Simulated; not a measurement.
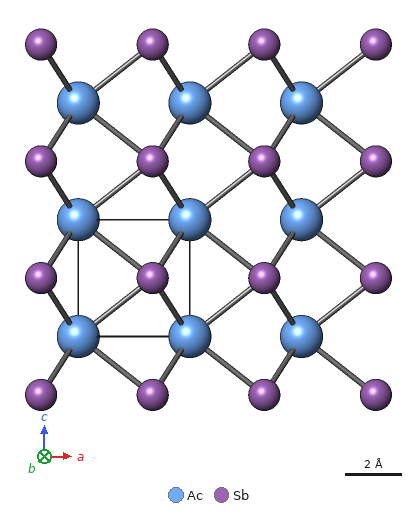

This is the input geometry for a relaxation of solid AcSb (built on the WC type) (coarse preliminary run). A ball-and-stick model of the cell of the calculation, repeated 2 × 1 × 2 with one cell outlined, seen along the b axis.

Case: volume 39.713 Å^3/atom.

Level of theory: DFT PBE, scalar-relativistic, plane waves, PAW.

Input file:
```yaml
crystal:
  lattice:
    - [4.6599874269, -1.0e-10, 0.0]
    - [-2.3299937134, 4.0356674931, 0.0]
    - [0.0, 0.0, 4.2234550955]
  atoms:
    - { symbol: Ac, position: [0.0, 0.0, 0.0] }
    - { symbol: Sb, position: [0.6666666667, 0.3333333333, 0.5] }
basis:
  ecutwfc: 600
  ecutrho_ratio: 5
kpoints:
  mp_grid: { grid: [6, 6, 4] }
hamiltonian:
  xc: pbe
scf:
  occupations: { method: gaussian, width: 0.05 }
output:
  forces: true
  stress: true
  eigenvalues: true
relax:
  f_tol: 0.01
  max_steps: 40
  cell: { stress_tol: 0.1, fix: [volume] }
```

Command:
```bash
dft run input.yaml --threads 2 --pin off --max-ram 3072MiB --backend cpu --events-out ev --progress --plain --runs-dir out
```

**Predict the outcome.**

After 2 accepted moves (3 points after the start) the energy has fallen by 0.7 meV per atom. All forces vanish by symmetry, so only the cell relaxes. The pressure goes from 0.00 to −0.01 GPa. The SCF was repeated once at an unchanged geometry on a basis and grid sized afresh for the cell, which shifted the energy by less than 0.05 meV per atom at most. The atoms keep their places relative to the cell (all moves are under 0.005 Å). The drawn cell changes at constant volume: a = b 4.660 → 4.637 Å (−0.5 %), c 4.223 → 4.266 Å (+1.0 %). The space group stays P-6m2 (No. 187).

Step by step:

```tsv
step	E − E(0), meV/atom	pressure, GPa	note
0	0.00	0.00	
1	-0.64	-0.01	
2	-0.70	-0.01	
3	-0.70	-0.01	same geometry, new basis
```

The structure at the end:

```xyz
2
Lattice="4.6369 0.0000 0.0000 -2.3185 4.0157 0.0000 0.0000 0.0000 4.2656" Properties=species:S:1:pos:R:3 pbc="T T T"
Ac    2.3185    4.0157    0.0000
Sb    2.3185    1.3386    2.1328
```

The end point in the same view:

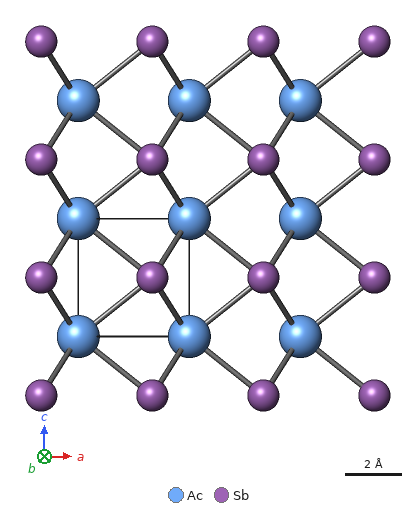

Timing: the PBE fixed-volume relaxation behind this (2 atoms in its input) took 17 s on 2 threads of Arm Neoverse V1. The host was shared, so the time is rough. The program was a development build.
